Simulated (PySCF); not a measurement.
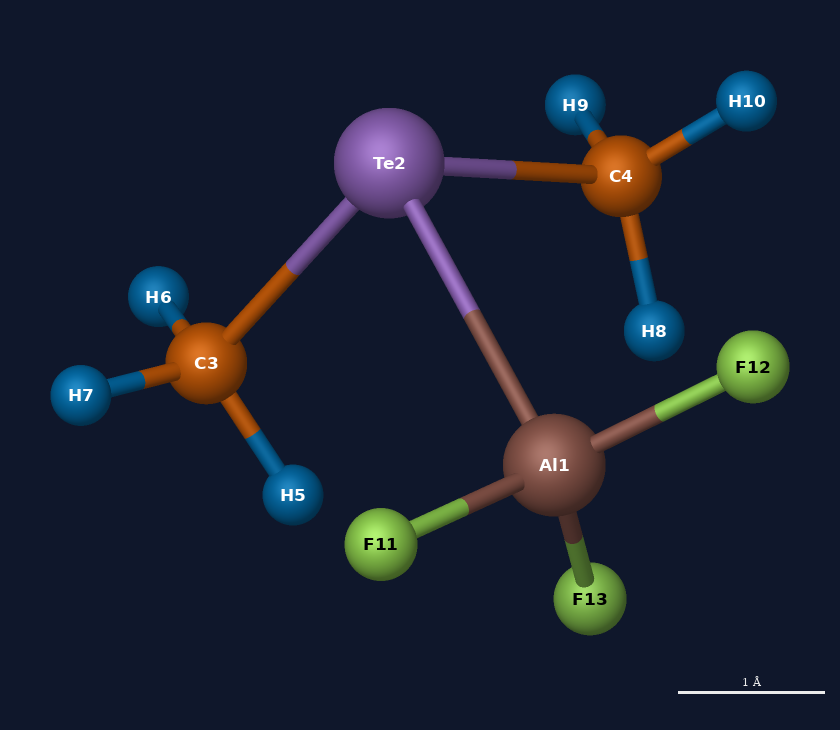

The atoms are numbered. The geometry was computed by an optimisation with PBE0-D3(BJ)/def2-SVP. No frequency run is at hand to confirm it as a minimum.

### What is the geometry at C3?

C3 has 4 neighbours (Te2 at 2.15, H5 at 1.10, H6 at 1.10, H7 at 1.10 Å); the arrangement is tetrahedral.

### What is the geometry at C4?

C4 has 4 neighbours (Te2 at 2.15, H8 at 1.10, H9 at 1.10, H10 at 1.10 Å); the arrangement is tetrahedral.

### Describe the coordination of atom 2.

Te2 has 3 neighbours (Al1 at 2.72, C3 at 2.15, C4 at 2.15 Å); the arrangement is trigonal pyramidal.

### What is the dihedral angle F13–Al1–Te2–C4?

47° in size, that is gauche.

The PBE0-D3(BJ)/def2-SVP geometry optimisation behind this (13 atoms in its input) took 2.8 min on one thread of Intel Xeon at 2.7 GHz, with a peak memory of 0.57 GiB. The host was shared, so the time is rough.
